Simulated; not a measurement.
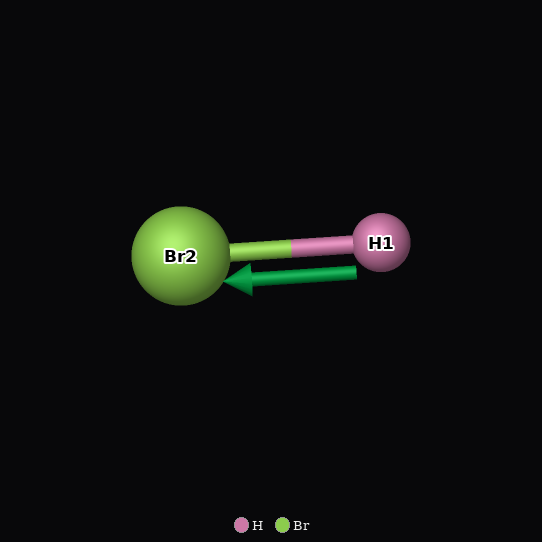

The arrows show one normal mode. Harmonic vibrations computed with RKS PBE0-D4/def2-TZVP at a stationary point of the same level.

Describe the motion.

Mostly Br–H stretching.

At what wavenumber does it lie?

2666 cm⁻¹; it is mode 1 of 1 counted from the lowest.

Time and hardware: the PBE0-D4/def2-TZVP vibrational analysis behind this (2 atoms in its input) took 1.4 s of wall time on 8 threads of Arm Neoverse V1. The host was shared, so the time is rough. The program was a development build.
